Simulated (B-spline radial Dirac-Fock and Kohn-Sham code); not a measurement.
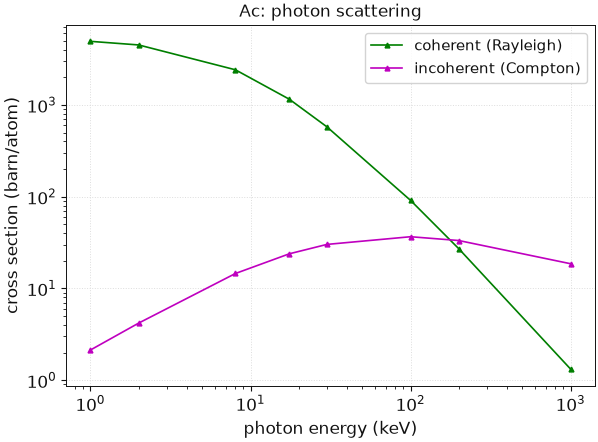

Fig. 1. Coherent and incoherent photon scattering cross sections against photon energy, computed at the marked points and joined by straight lines. The figure is for the actinium atom, configuration [Rn] 5f2 6d1, which is not the ground configuration. Computed with a radial B-spline solver: Thomson × f² and Klein–Nishina × S on Dirac–Fock densities, without anomalous dispersion.

Coherent scattering falls from 4930 b at 1.00 keV to 1.32 b at 1.00 MeV. Incoherent scattering is largest at 100 keV among the points computed (36.6 b), and it overtakes the coherent part between 100 keV and 200 keV.
